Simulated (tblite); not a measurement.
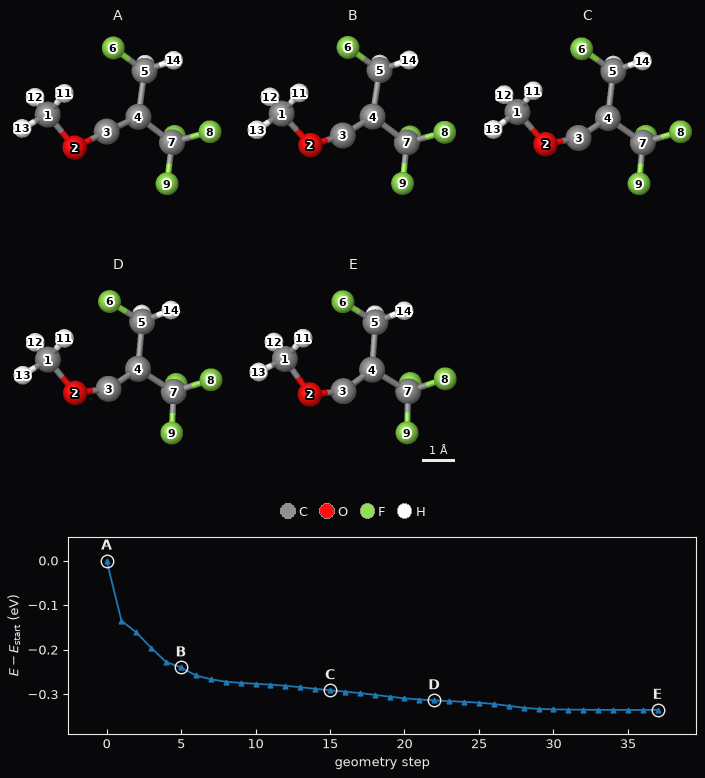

Frames of a relaxation of C5H5F4O (multiplicity 2), marked on the history of the run. A ball-and-stick model, seen at a tilt.

All numbers below come from tblite, GFN2-xTB geometry optimisation, gas phase. 

Question: Describe the path.

Answer: Over 37 geometry steps the energy falls by 0.335 eV. The largest move after the best rigid fit is that of a C atom, 0.34 Å. By element the largest moves are C 0.34 Å, F 0.26 Å, H 0.20 Å, O 0.07 Å. Among the contacts that change: C–O 1.326 → 1.270 Å, C–C 1.508 → 1.534 Å, C–C 1.479 → 1.503 Å, C–F 1.349 → 1.333 Å. Bond angles that change, for instance: O–C–C 178.4° → 152.8°, C–O–C 109.8° → 123.3°, C–C–C 122.6° → 129.3°. The run took 0.21 s on 1 thread of Arm Neoverse V2, on a shared host. From step 0 to 5: a C atom moves most (0.13 Å), energy −0.240 eV. From step 5 to 15: a C atom moves most (0.08 Å), energy −0.051 eV. From step 15 to 22: an F atom moves most (0.15 Å), energy −0.023 eV. From step 22 to 37: H atoms move most (0.14 Å), energy −0.021 eV.
